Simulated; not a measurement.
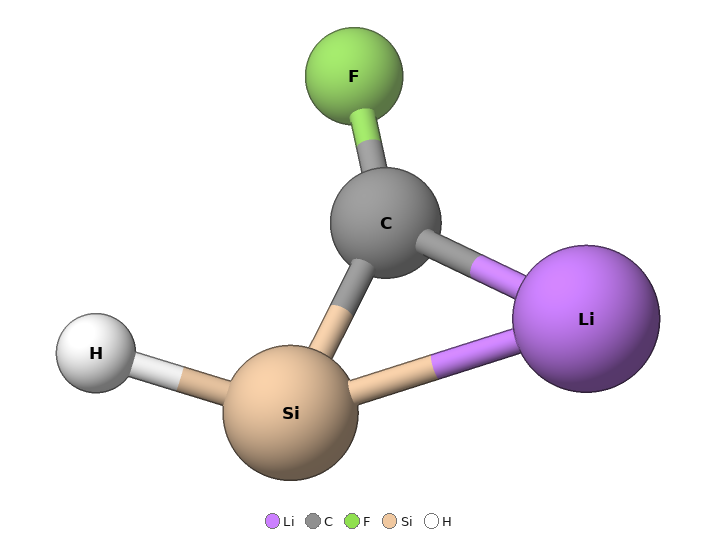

Charge 0, doublet. The computed structure is the end point of a PBE0-D4/def2-TZVP optimisation. No frequency run is at hand to confirm it as a minimum. Properties computed with UKS r2SCAN-D4/def2-TZVPP.

Give the ⟨S²⟩ of the determinant at this level.

Answer. 0.774.

The r2SCAN-D4/def2-TZVPP run behind this (5 atoms in its input) took 8.5 s of wall time on 2 threads of Arm Neoverse V1. The host was shared with other jobs. The program was a development build.
